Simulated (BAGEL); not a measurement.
**HF/6-31G(d) (density fitting with qzvpp-jkfit, spherical functions) run of C2H6AlN (SMILES CC#[N+][AlH3-])**

What is the energy change on altering one bond length of C2H6AlN at HF/6-31G* (density fitting with qzvpp-jkfit, spherical functions)? 

Program for the calculation: BAGEL 1.2.2.

4 further runs of the same task are left out: 3 that didn't finish, 1 set aside as unsound or not needed.

### 1 The molecule

C2H6AlN has 10 atoms, charge 0, and is taken as a singlet. As SMILES, `CC#[N+][AlH3-]`. Geometry: relaxed at PBE0-D4/def2-TZVP.

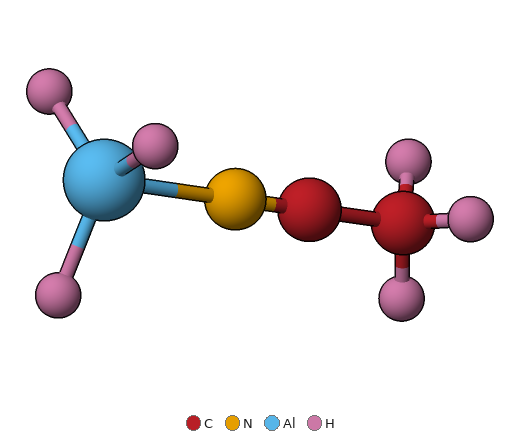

The structure, seen from a chosen angle (carbon red, nitrogen amber, aluminium blue, hydrogen pink).

### 2 A single-point energy at HF/6-31G(d) (density fitting with qzvpp-jkfit, spherical functions)

Contents of job.json:

```json
{ "bagel": [

{
  "title": "molecule",
  "basis": "6-31gs.json",
  "df_basis": "qzvpp-jkfit",
  "angstrom": "true",
  "geometry": [
    { "atom": "C", "xyz": [   -0.999500,    1.544300,   -1.216600 ] },
    { "atom": "C", "xyz": [   -0.344500,    0.533500,   -0.424400 ] },
    { "atom": "N", "xyz": [    0.175300,   -0.267700,    0.204000 ] },
    { "atom": "Al", "xyz": [    1.099600,   -1.682300,    1.317900 ] },
    { "atom": "H", "xyz": [   -1.498900,    2.258500,   -0.560000 ] },
    { "atom": "H", "xyz": [   -1.738400,    1.077100,   -1.869700 ] },
    { "atom": "H", "xyz": [   -0.261100,    2.069000,   -1.825000 ] },
    { "atom": "H", "xyz": [    0.538100,   -2.991100,    0.588600 ] },
    { "atom": "H", "xyz": [    0.491000,   -1.317100,    2.752000 ] },
    { "atom": "H", "xyz": [    2.621300,   -1.275300,    1.036200 ] }
  ]
},
{ "title": "hf" },
{ "title": "print", "file": "orbitals.molden", "orbitals": "true" }

]}
```

The basis set 6-31G* is read from a file made from the Basis Set Exchange's data (not shown).

Started as:

```sh
$ BAGEL_NUM_THREADS=1 BAGEL job.json > job.out
```

Output:

```text
* using 1 threads per process

  ===============================================================
  ===============================================================

  *** Geometry ***

  { "atom" : "C", "xyz" : [     -1.888781,      2.918304,     -2.299041 ] },
  { "atom" : "C", "xyz" : [     -0.651011,      1.008169,     -0.802000 ] },
  { "atom" : "N", "xyz" : [      0.331269,     -0.505880,      0.385504 ] },
  { "atom" : "Al", "xyz" : [      2.077943,     -3.179086,      2.490470 ] },
  { "atom" : "H", "xyz" : [     -2.832510,      4.267946,     -1.058247 ] },
  { "atom" : "H", "xyz" : [     -3.285100,      2.035424,     -3.533221 ] },
  { "atom" : "H", "xyz" : [     -0.493407,      3.909843,     -3.448750 ] },
  { "atom" : "H", "xyz" : [      1.016862,     -5.652360,      1.112293 ] },
  { "atom" : "H", "xyz" : [      0.927856,     -2.488958,      5.200526 ] },
  { "atom" : "H", "xyz" : [      4.953539,     -2.409968,      1.958134 ] },

  Number of auxiliary basis functions:      463

  Since a DF basis is specified, we compute 2- and 3-index integrals:
    o Being stored without compression. Storage requirement is 0.019 GB

  Number of basis functions:       72
  Number of electrons      :       38

    * METHOD: MOLECULE                             0.25

  *** RHF ***

  === Nuclear Repulsion ===
   131.5842835285

      * DIIS with orbital gradients will be used.

  === RHF iteration (6-31gs.json) ===
      0       -375.38194623          0.02123581           0.05
      1       -375.46315477          0.01934514           0.04
      2       -375.56707093          0.00212249           0.04
      3       -375.56958106          0.00053166           0.04
      4       -375.56971908          0.00011974           0.04
      5       -375.56972934          0.00003118           0.04
      6       -375.56972982          0.00000612           0.04
      7       -375.56972984          0.00000159           0.04
      8       -375.56972984          0.00000055           0.04
      9       -375.56972984          0.00000014           0.04
     10       -375.56972984          0.00000002           0.04
     11       -375.56972984          0.00000001           0.04
    * SCF iteration converged.

    * Permanent dipole moment:
           (    1.581803,    -2.430116,     1.909395) a.u.

    * METHOD: HF                                   0.67

    * METHOD: PRINT                                0.01

  ===============================================================
```

It took 1.4 s on 1 thread of Intel Xeon 6975P-C (Granite Rapids), shared host; peak memory 0.097 GiB.

### 3 The distorted shape at the same level

Contents of input.json:

```json
{ "bagel" : [

{
  "title" : "molecule",
  "basis" : "6-31gs.json",
  "df_basis" : "qzvpp-jkfit",
  "angstrom" : true,
  "geometry" : [
    { "atom" : "C", "xyz" : [      -1.110281,       1.465580,      -1.125322 ] },
    { "atom" : "C", "xyz" : [      -0.455281,       0.454780,      -0.333122 ] },
    { "atom" : "N", "xyz" : [       0.064519,      -0.346420,       0.295278 ] },
    { "atom" : "Al", "xyz" : [       0.988819,      -1.761020,       1.409178 ] },
    { "atom" : "H", "xyz" : [      -1.609681,       2.179780,      -0.468722 ] },
    { "atom" : "H", "xyz" : [      -1.849181,       0.998380,      -1.778422 ] },
    { "atom" : "H", "xyz" : [      -0.261100,       2.069000,      -1.825000 ] },
    { "atom" : "H", "xyz" : [       0.427319,      -3.069820,       0.679878 ] },
    { "atom" : "H", "xyz" : [       0.380219,      -1.395820,       2.843278 ] },
    { "atom" : "H", "xyz" : [       2.510519,      -1.354020,       1.127478 ] }
  ]
},

{
  "title" : "hf"
},

{
  "title" : "print",
  "file" : "orbitals.molden",
  "orbitals" : true
}

]}
```

The basis set 6-31G* is read from a file made from the Basis Set Exchange's data (not shown).

Started as:

```sh
$ BAGEL_NUM_THREADS=1 BAGEL input.json > input.out
```

Output:

```text
* using 1 threads per process

  ===============================================================
  ===============================================================

  *** Geometry ***

  { "atom" : "C", "xyz" : [     -2.098127,      2.769545,     -2.126550 ] },
  { "atom" : "C", "xyz" : [     -0.860356,      0.859410,     -0.629509 ] },
  { "atom" : "N", "xyz" : [      0.121923,     -0.654639,      0.557995 ] },
  { "atom" : "Al", "xyz" : [      1.868597,     -3.327846,      2.662960 ] },
  { "atom" : "H", "xyz" : [     -3.041856,      4.119187,     -0.885756 ] },
  { "atom" : "H", "xyz" : [     -3.494446,      1.886665,     -3.360731 ] },
  { "atom" : "H", "xyz" : [     -0.493407,      3.909843,     -3.448750 ] },
  { "atom" : "H", "xyz" : [      0.807516,     -5.801119,      1.284783 ] },
  { "atom" : "H", "xyz" : [      0.718510,     -2.637718,      5.373017 ] },
  { "atom" : "H", "xyz" : [      4.744193,     -2.558727,      2.130625 ] },

  Number of auxiliary basis functions:      463

  Since a DF basis is specified, we compute 2- and 3-index integrals:
    o Being stored without compression. Storage requirement is 0.019 GB

  Number of basis functions:       72
  Number of electrons      :       38

    * METHOD: MOLECULE                             0.21

  *** RHF ***

  === Nuclear Repulsion ===
   131.0095927534

      * DIIS with orbital gradients will be used.

  === RHF iteration (6-31gs.json) ===
      0       -375.36317953          0.02136072           0.05
      1       -375.44542489          0.01957160           0.05
      2       -375.55198135          0.00216302           0.05
      3       -375.55458150          0.00056183           0.05
      4       -375.55473374          0.00011924           0.05
      5       -375.55474421          0.00003305           0.05
      6       -375.55474475          0.00000747           0.05
      7       -375.55474478          0.00000184           0.05
      8       -375.55474478          0.00000087           0.05
      9       -375.55474478          0.00000021           0.05
     10       -375.55474478          0.00000009           0.04
     11       -375.55474478          0.00000005           0.04
     12       -375.55474478          0.00000002           0.04
     13       -375.55474478          0.00000000           0.04
    * SCF iteration converged.

    * Permanent dipole moment:
           (    1.580788,    -2.428513,     1.908044) a.u.

    * METHOD: HF                                   0.80

    * METHOD: PRINT                                0.01

  ===============================================================
```

Run time: 1.4 s. Hardware: 1 thread of Intel Xeon 6975P-C (Granite Rapids), shared host; peak memory 0.098 GiB.

### 4 Results

Level: HF/6-31G* (density fitting with qzvpp-jkfit, spherical functions).

| quantity | value |
| --- | --- |
| first shape: total energy | -375.56973 Eh |
| first shape: dipole moment | 8.82 D |
| first shape: HOMO energy | -10.13 eV |
| first shape: LUMO energy | 3.59 eV |
| first shape: HOMO–LUMO gap | 13.72 eV |
| distorted shape: total energy | -375.55474 Eh |
| distorted shape: dipole moment | 8.82 D |
| distorted shape: HOMO energy | -10.13 eV |
| distorted shape: LUMO energy | 3.14 eV |
| distorted shape: HOMO–LUMO gap | 13.27 eV |
| energy change with the C1–H7 bond stretched from 1.091 to 1.255 Å | 0.408 eV |

**Reading.** With the C1–H7 bond stretched from 1.091 to 1.255 Å the energy rises by 0.41 eV (39.3 kJ/mol). The first shape isn't relaxed at this level, so the change isn't measured from a minimum.
